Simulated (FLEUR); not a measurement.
# 1 ML Ni on Au(001), 3 substrate layers: from one collinear state to anisotropy

One state of 1 ML Ni on Au(001), 3 substrate layers is converged without symmetry. Force theorems then give its anisotropy.

Method: PBE; all-electron FLAPW film, Dirac cores, scalar-relativistic bands, in FLEUR MaX-R8.1.

### Step 1. The starting structure

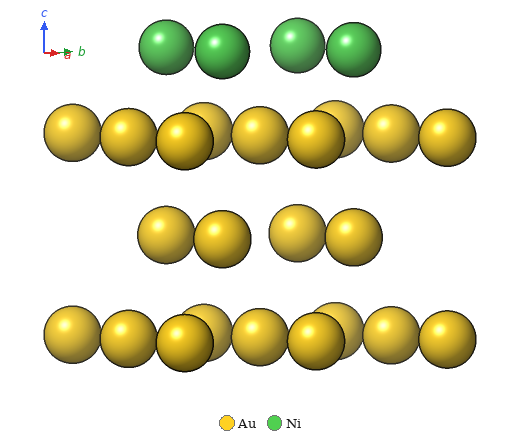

Start, viewed from the side, with the c axis up; gold yellow, nickel green. 2×2×1 cells are drawn. Some periodic images of atoms are drawn too.

The cell holds 4 atoms: 3 Au and 1 Ni. Cell: a = 2.878 Å, b = 2.878 Å, c = 19.962 Å, α = 90.0°, β = 90.0°, γ = 90.0°. Vacuum lies along c.

It is built of layers of Au (space group 225) and Ni (space group 225).

### Step 2. Self-consistent state

The force theorems are single passes in this state's potential, so it has to be converged first.

No symmetry is used, so that later steps may turn the spins freely; k and −k are joined. FLEUR takes the sheet as a true film: the images along c are dropped, heights are typed in bohr, and the vacuum on both sides is semi-infinite. inpgen writes inp.xml from crystal.txt; cutoffs, mixing, functional, smearing and local orbitals are then set in the file. The k list scf (kpts.xml, not shown) is a Γ-centred 10×10×1 mesh; where the ranks do not divide the number of points, some are split in two of half the weight.

File inp.xml:

```
<?xml version="1.0" encoding="UTF-8" standalone="no"?>
<fleurInput fleurInputVersion="0.39">
   <comment>
      NiAu3
   </comment>
   <calculationSetup>
      <cutoffs Kmax="3.6" Gmax="10.8" GmaxXC="10.8" numbands="0"/>
      <scfLoop itmax="140" minDistance="0.00002" maxIterBroyd="15" imix="Anderson" alpha="0.03" precondParam="0.0" spinf="2.0" sdNocoIR="T"/>
      <coreElectrons ctail="F" frcor="F" kcrel="0" coretail_lmax="0"/>
      <xcFunctional name="pbe" relativisticCorrections="F"/>
      <magnetism jspins="2" l_noco="F" l_ss="F">
         <qss>0.0 0.0 0.0</qss>
         <mtNocoParams l_mperp="F" l_mtNocoPot="F" l_relaxSQA="F" mag_mixing_scheme="0" mix_RelaxWeightOffD="1.0" l_constrained="F" mix_constr="1.0"/>
         <sourceFreeMag l_sourceFree="F" l_scaleMag="F" mag_scale="1.0"/>
      </magnetism>
      <soc l_soc="F" theta="0.0" phi="0.0" spav="F"/>
      <expertModes spex="0" secvar="F"/>
      <geometryOptimization l_f="F" forcealpha="1.0" forcemix="BFGS" epsdisp="0.00001" epsforce="0.00001"/>
      <ldaU l_linMix="F" mixParam="0.05" spinf="1.0"/>
   </calculationSetup>
   <cell>
      <bzIntegration valenceElectrons="69.0" mode="hist" fermiSmearingEnergy="0.00183747">
         <kPointListSelection listName="scf"/>
         <xi:include xmlns:xi="http://www.w3.org/2001/XInclude" href="kpts.xml"> </xi:include>
      </bzIntegration>
      <xi:include xmlns:xi="http://www.w3.org/2001/XInclude" href="sym.xml"> </xi:include>
      <filmLattice scale="1.0" dVac="16.62" dTilda="19.12">
         <bravaisMatrixFilm>
            <row-1>    5.4384900571394548     0.0000000000000000</row-1>
            <row-2>    0.0000000000000000     5.4384900571394548</row-2>
         </bravaisMatrixFilm>
         <vacuumEnergyParameters vacuum="1" spinUp="-.25" spinDown="-.25"/>
         <vacuumEnergyParameters vacuum="2" spinUp="-.25" spinDown="-.25"/>
      </filmLattice>
   </cell>
   <atomSpecies>
      <species name="Gold (Au)" element="Au" atomicNumber="79">
         <mtSphere radius="2.41" gridPoints="797" logIncrement="0.017"/>
         <atomicCutoffs lmax="10" lnonsphr="8"/>
         <electronConfig flipSpins="F">
            <coreConfig>(1s1/2) (2s1/2) (2p1/2) (2p3/2) (3s1/2) (3p1/2) (3p3/2) (4s1/2) (3d3/2) (3d5/2) (4p1/2) (4p3/2) (5s1/2) (4d3/2) (4d5/2) (4f5/2) (4f7/2)</coreConfig>
            <valenceConfig>(5p1/2) (5p3/2) (6s1/2) (5d3/2) (5d5/2)</valenceConfig>
            <stateOccupation state="(6s1/2)" spinUp="0.500000" spinDown="0.500000"/>
         </electronConfig>
         <energyParameters s="6" p="6" d="5" f="5"/>
         <lo type="SCLO" l="1" n="5" eDeriv="0"/>
      </species>
      <species name="Nickel (Ni1.001" element="Ni" atomicNumber="28">
         <mtSphere radius="2.41" gridPoints="797" logIncrement="0.015"/>
         <atomicCutoffs lmax="10" lnonsphr="8"/>
         <electronConfig flipSpins="F">
            <coreConfig>(1s1/2) (2s1/2) (2p1/2) (2p3/2)</coreConfig>
            <valenceConfig>(3s1/2) (3p1/2) (3p3/2) (4s1/2) (3d3/2) (3d5/2)</valenceConfig>
            <stateOccupation state="(3d3/2)" spinUp="1.6" spinDown="1.6"/>
            <stateOccupation state="(3d5/2)" spinUp="2.9005" spinDown="1.8995"/>
         </electronConfig>
         <energyParameters s="4" p="4" d="3" f="4"/>
         <lo type="SCLO" l="0" n="3" eDeriv="0"/>
         <lo type="SCLO" l="1" n="3" eDeriv="0"/>
      </species>
   </atomSpecies>
   <atomGroups>
      <atomGroup species="Gold (Au)">
         <filmPos label="                   1">.0000000000 .0000000000 -5.4990986060</filmPos>
         <force calculate="T" relaxXYZ="TTT"/>
         <nocoParams  alpha="0.0" beta="0.0"/>
      </atomGroup>
      <atomGroup species="Gold (Au)">
         <filmPos label="                   2">1.000/2.000 1.000/2.000 -1.6534811921</filmPos>
         <force calculate="T" relaxXYZ="TTT"/>
         <nocoParams  alpha="0.0" beta="0.0"/>
      </atomGroup>
      <atomGroup species="Gold (Au)">
         <filmPos label="                   3">.0000000000 .0000000000 2.1920984983</filmPos>
         <force calculate="T" relaxXYZ="TTT"/>
         <nocoParams  alpha="0.0" beta="0.0"/>
      </atomGroup>
      <atomGroup species="Nickel (Ni1.001">
         <filmPos label="                   4">1.000/2.000 1.000/2.000 5.4990986060</filmPos>
         <force calculate="T" relaxXYZ="TTT"/>
         <nocoParams  alpha="0.0" beta="0.0"/>
      </atomGroup>
   </atomGroups>
   <output dos="F" band="F" slice="F">
      <bandDOS minEnergy="-.5*Htr" maxEnergy="0.5*Htr" sigma="0.015" storeEVData="T"/>
      <plotting iplot="0" polar="F">
         <plot TwoD="T" vec1="  1.0  0.0  0.0" vec2="  0.0  1.0  0.0" vec3="  0.0  0.0  1.0" zero="  0.0  0.0 -0.5" file="plot"/>
      </plotting>
      <moessbauerParams electricFieldGradient="F" isomerShift="F" coreHyperfine="F" valenceHyperfine="F"/>
   </output>
</fleurInput>
```

File crystal.txt:

```
NiAu3
&input film=T cartesian=F /
2.87792500000  0.00000000000  0.00000000000
0.00000000000  2.87792500000  0.00000000000
0.00000000000  0.00000000000  1.00000000000
1.8897261246
1.0 1.0 1.0

4
79 0.00000000000  0.00000000000  -5.49909860601
79 0.50000000000  0.50000000000  -1.65348119205
79 0.00000000000  0.00000000000  2.19209849833
28 0.50000000000  0.50000000000  5.49909860601 : 1.001

&kpt div1=10 div2=10 div3=1 gamma=T /
```

Started as:

```console
> OMP_NUM_THREADS=1 inpgen -f crystal.txt -nosym -noco > inpgen.log  # inp.xml is then edited as shown
> OMP_NUM_THREADS=1 mpirun -n 4 fleur_MPI > fleur.log
```

The log of the run:

```text
Welcome to FLEUR        (www.flapw.de)
      MaX-Release 8.1          (www.max-centre.eu)

 ========== k-point set info ==========
 Selected k-point list: scf
 k-point list type: mesh
 0 x 0 x 0
 Number of k points: 52

 ------------Calculation Setup---------------------------
 Number of MPI-tasks      :            4
 Number of PE/node        :            4
 Number of OMP-threads    :            1
 k-points in parallel     :            4
 pe's per k-point         :            1
 No of k-point loops      :           13
 Eigenvalue solver        :       lapack
 Number of basis functions:          488
 Approximate size of matrices (H+S) per k-point:         0.007 GB
 --------------------------------------------------------
 Iteration:     1   Distance:      32.07101512 me/bohr^3
 Iteration:     2   Distance:      23.33296837 me/bohr^3
 Iteration:     3   Distance:      22.04526864 me/bohr^3
 Iteration:     4   Distance:      17.77155564 me/bohr^3
 Iteration:     5   Distance:       9.13986897 me/bohr^3
 Iteration:     6   Distance:       8.88778852 me/bohr^3
 Iteration:     7   Distance:      12.04051276 me/bohr^3
 Iteration:     8   Distance:       7.27077524 me/bohr^3
 Iteration:     9   Distance:       5.56222179 me/bohr^3
 Iteration:    10   Distance:       8.87625732 me/bohr^3
[... 42 iterations left out ...]
 Iteration:    53   Distance:       0.00019886 me/bohr^3
 Iteration:    54   Distance:       0.00019403 me/bohr^3
 Iteration:    55   Distance:       0.00015615 me/bohr^3
 Iteration:    56   Distance:       0.00015197 me/bohr^3
 Iteration:    57   Distance:       0.00009536 me/bohr^3
 Iteration:    58   Distance:       0.00005746 me/bohr^3
 Iteration:    59   Distance:       0.00006302 me/bohr^3
 Iteration:    60   Distance:       0.00004908 me/bohr^3
 Iteration:    61   Distance:       0.00002394 me/bohr^3
 Iteration:    62   Distance:       0.00001957 me/bohr^3

 ********************************************************************
 Run finished successfully
 Stop message:
   all done
 ********************************************************************

--- out.xml (last complete iteration) ---
<iteration numberForCurrentRun="   62" overallNumber="   62">
         [... left out ...]
         <bandgap value="0.0000000000" units="eV"/>
         <sumValenceSingleParticleEnergies value="-76.0890609370" units="Htr"/>
         <FermiEnergy value="-0.1702189565" units="Htr"/>
         <valenceDensity>
            <mtCharges spin="1">
               <mtCharge atomType="1" total="7.5574514" s="0.2317592" p="3.0756885" d="4.2391569" f="0.0085090"/>
               <mtCharge atomType="2" total="7.5808844" s="0.2168978" p="3.1161349" d="4.2307334" f="0.0135947"/>
               <mtCharge atomType="3" total="7.5908931" s="0.2335467" p="3.1273864" d="4.2126890" f="0.0137586"/>
               <mtCharge atomType="4" total="8.8130564" s="1.1889598" p="3.1074726" d="4.5057078" f="0.0079744"/>
            </mtCharges>
            <mtCharges spin="2">
               <mtCharge atomType="1" total="7.5594507" s="0.2320414" p="3.0761628" d="4.2403776" f="0.0085296"/>
               <mtCharge atomType="2" total="7.5874727" s="0.2191797" p="3.1173745" d="4.2337423" f="0.0136518"/>
               <mtCharge atomType="3" total="7.5831648" s="0.2381049" p="3.1337884" d="4.1937528" f="0.0140437"/>
               <mtCharge atomType="4" total="8.2223611" s="1.1868817" p="3.1114390" d="3.9129341" f="0.0081579"/>
            </mtCharges>
            <spinDependentCharge spin="1" total="34.7743115" interstitial="3.1381755" mtSpheres="31.5422853" vacuum1="0.0371811" vacuum2="0.0566696"/>
            <spinDependentCharge spin="2" total="34.2256889" interstitial="3.1745638" mtSpheres="30.9524493" vacuum1="0.0419886" vacuum2="0.0566871"/>
            <totalCharge value="69.0000003321"/>
         </valenceDensity>
         [... left out ...]
         <allElectronCharges>
            <spinDependentCharge spin="1" total="132.7743115" interstitial="3.1397479" mtSpheres="129.5407130" vacuum1="0.0371811" vacuum2="0.0566696"/>
            <spinDependentCharge spin="2" total="132.2256889" interstitial="3.1761366" mtSpheres="128.9508765" vacuum1="0.0419886" vacuum2="0.0566871"/>
            <totalCharge value="265.0000003536"/>
         </allElectronCharges>
         <magneticMomentsInMTSpheres units="muBohr">
            <globalMagMoment atomType="1" vec="0.00000   0.00000  -0.00200"/>
            <localMagMoment atomType="1" vec="0.00000   0.00000  -0.00200"/>
            <globalMagMoment atomType="2" vec="0.00000   0.00000  -0.00659"/>
            <localMagMoment atomType="2" vec="0.00000   0.00000  -0.00659"/>
            <globalMagMoment atomType="3" vec="0.00000   0.00000   0.00773"/>
            <localMagMoment atomType="3" vec="0.00000   0.00000   0.00773"/>
            <globalMagMoment atomType="4" vec="0.00000   0.00000   0.59070"/>
            <localMagMoment atomType="4" vec="0.00000   0.00000   0.59070"/>
         </magneticMomentsInMTSpheres>
         <moessbauerParams unitsHFF="kG" unitsIS="e/bohr^3" unitsEFG="Htr/bohr^2">
         </moessbauerParams>
         <totalEnergy value="   -58664.5342049055" units="Htr">
            <sumOfEigenvalues value="   -36146.1769134926">
               <coreElectrons value="-36070.0878525555"/>
               <valenceElectrons value="-76.0890609370"/>
            </sumOfEigenvalues>
            <densityCoulombPotentialIntegral value="-101839.5808720166"/>
            <densityEffectivePotentialIntegral value="-103357.2418334160"/>
            <chargeDenXCDenIntegral value="-1160.1191696963"/>
            <FockExchangeEnergyValence value="0.0000000000"/>
            <FockExchangeEnergyCore value="0.0000000000"/>
            <atomTypeDependentContributions atomType="1">
               <electronNucleiInteractionDifferentMTs value="23966.1629770102"/>
               <MadelungTerm value="-23.4607181902"/>
            </atomTypeDependentContributions>
            <atomTypeDependentContributions atomType="2">
               <electronNucleiInteractionDifferentMTs value="23967.0786246236"/>
               <MadelungTerm value="-21.8303912065"/>
            </atomTypeDependentContributions>
            <atomTypeDependentContributions atomType="3">
               <electronNucleiInteractionDifferentMTs value="23966.8740421940"/>
               <MadelungTerm value="-21.9170643161"/>
            </atomTypeDependentContributions>
            <atomTypeDependentContributions atomType="4">
               <electronNucleiInteractionDifferentMTs value="1824.5981331986"/>
               <MadelungTerm value="-3.7675683852"/>
            </atomTypeDependentContributions>
            <tkbTimesEntropy value="0.0016409732"/>
            <freeEnergy value="-58664.5358458787"/>
            <extrapolationTo0K value="-58664.5350253921"/>
         </totalEnergy>
         <densityConvergence units="me/bohr^3">
            <chargeDensity spin="1" distance="0.0000063431"/>
            <chargeDensity spin="2" distance="0.0000161309"/>
            <overallChargeDensity distance="0.0000195689"/>
            <spinDensity distance="0.0000147627"/>
         </densityConvergence>
      </iteration>
```

The job ended after 6 min (4 MPI ranks of Intel Xeon 6975P-C (Granite Rapids), shared host; peak memory 1.3 GiB; 24 min of CPU time).

Spin moment in the muffin-tin sphere by atom:

```tsv
atom	spin moment in the muffin-tin sphere (μB)
Au1	-0.002
Au2	-0.007
Au3	0.008
Ni4	0.591
```

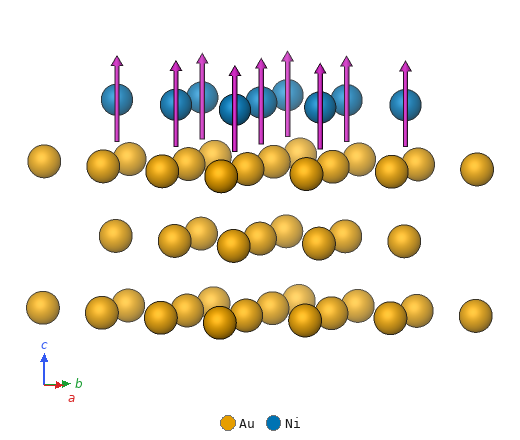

Spin moment in the muffin-tin sphere as arrows, the longest 0.591 μB. Up and down stand for the sign. Arrows give size and sign along the axis of quantisation, drawn up and down the page. 3×3×1 cells are drawn. Some periodic images of atoms are drawn too.

Read from the output:

* free energy: -1596343.3438 eV
* program's band gap on this mesh (in a metal only a level spacing): 0 eV
* magnetization: 0.5486 μB
* final state: ferromagnetic

After 62 cycles the largest moment stands at 0.591 μB.

### Step 3. Energy against the direction of the moments, rung 1

Anisotropy is a small difference, so it is taken from sums over occupied states at a frozen potential, where most errors cancel.

One pass with spin–orbit coupling for each direction, from the saved density. The k list mae (kpts.xml, not shown) is a Γ-centred 17×17×1 mesh.

inp.xml, as its differences from that of step 2:

```diff
@@ -6,4 +6,4 @@
    <calculationSetup>
-      <cutoffs Kmax="3.6" Gmax="10.8" GmaxXC="10.8" numbands="0"/>
-      <scfLoop itmax="140" minDistance="0.00002" maxIterBroyd="15" imix="Anderson" alpha="0.03" precondParam="0.0" spinf="2.0" sdNocoIR="T"/>
+      <cutoffs Kmax="3.6" Gmax="10.8" GmaxXC="10.8" numbands="149"/>
+      <scfLoop itmax="1" minDistance="0.00002" maxIterBroyd="15" imix="Anderson" alpha="0.03" precondParam="0.0" spinf="2.0" sdNocoIR="T"/>
       <coreElectrons ctail="F" frcor="F" kcrel="0" coretail_lmax="0"/>
@@ -15,3 +15,3 @@
       </magnetism>
-      <soc l_soc="F" theta="0.0" phi="0.0" spav="F"/>
+      <soc l_soc="T" theta="0.0" phi="0.0" spav="F"/>
       <expertModes spex="0" secvar="F"/>
@@ -22,3 +22,3 @@
       <bzIntegration valenceElectrons="69.0" mode="hist" fermiSmearingEnergy="0.00183747">
-         <kPointListSelection listName="scf"/>
+         <kPointListSelection listName="mae"/>
          <xi:include xmlns:xi="http://www.w3.org/2001/XInclude" href="kpts.xml"> </xi:include>
@@ -90,2 +90,5 @@
    </output>
+   <forceTheorem>
+      <MAE theta="0.0 1.5707963 1.5707963 0.7853982" phi="0.0 0.0 1.5707963 0.0"/>
+   </forceTheorem>
 </fleurInput>
```

Started as:

```console
> OMP_NUM_THREADS=1 mpirun -n 4 fleur_MPI -warn_only > fleur.log
```

The log of the run:

```text
[banner, memory and clock lines left out]
Welcome to FLEUR        (www.flapw.de)
      MaX-Release 8.1          (www.max-centre.eu)

 ========== k-point set info ==========
 Selected k-point list: mae
 k-point list type: mesh
 0 x 0 x 0
 Number of k points: 292

 [... set-up left out ...]
 ********************************************************************
 Run finished successfully
 Stop message:
   Forcetheorem MAE
 ********************************************************************

--- out.xml (force theorem) ---
<Forcetheorem_MAE Angles="4" units="Htr">
            <Angle theta="0.0000000" phi="0.0000000" ev-sum="-76.217559613"/>
            <Angle theta="1.5707963" phi="0.0000000" ev-sum="-76.217596630"/>
            <Angle theta="1.5707963" phi="1.5707963" ev-sum="-76.217596630"/>
            <Angle theta="0.7853982" phi="0.0000000" ev-sum="-76.217578326"/>
         </Forcetheorem_MAE>
```

It took 2.7 min on 4 MPI ranks; peak memory 1.9 GiB.

Anisotropy energies, by row:

```tsv
axis	x	y	z	band energy less the first axis' (meV a cell)
z	0	0	1	0
x	1	0	0	-1.007
y	0	1	0	-1.007
45 degrees from z toward x	0.7071	0	0.7071	-0.5092
```

Shape anisotropy is not in these numbers.

### Step 4. Energy against the direction of the moments, rung 2

A second rung shows how far the first can be trusted.

The k list mae (kpts.xml, not shown) is a Γ-centred 27×27×1 mesh.

inp.xml is that of step 3.

The log of the run:

```text
[banner, memory and clock lines left out]
Welcome to FLEUR        (www.flapw.de)
      MaX-Release 8.1          (www.max-centre.eu)

 ========== k-point set info ==========
 Selected k-point list: mae
 k-point list type: mesh
 0 x 0 x 0
 Number of k points: 732

 [... set-up left out ...]
 ********************************************************************
 Run finished successfully
 Stop message:
   Forcetheorem MAE
 ********************************************************************

--- out.xml (force theorem) ---
<Forcetheorem_MAE Angles="4" units="Htr">
            <Angle theta="0.0000000" phi="0.0000000" ev-sum="-76.217544745"/>
            <Angle theta="1.5707963" phi="0.0000000" ev-sum="-76.217562757"/>
            <Angle theta="1.5707963" phi="1.5707963" ev-sum="-76.217562757"/>
            <Angle theta="0.7853982" phi="0.0000000" ev-sum="-76.217553929"/>
         </Forcetheorem_MAE>
```

Wall time 6.7 min (4 MPI ranks); peak memory 3.9 GiB.

Anisotropy energies, by row:

```tsv
axis	x	y	z	band energy less the first axis' (meV a cell)
z	0	0	1	0
x	1	0	0	-0.4901
y	0	1	0	-0.4901
45 degrees from z toward x	0.7071	0	0.7071	-0.2499
```

(Part 1 of 2 ends here.)

[Logs and program files are shortened in this print: banners, set-up blocks, solver, clock and traceback lines can be left out without a mark of their own.]

[Logs are printed without paths, hosts, clocks, repeated set-up lines and the standing remarks that a program may print on its own settings, such as how far it seeks lower states.]

[Hosts, paths, dates, database ids (printed as entryN), source tags and the programs' standing remarks are cut or masked in the printed files.]

[Where a cell is said to come from a database of computed structures, the database is the Materials Project.]
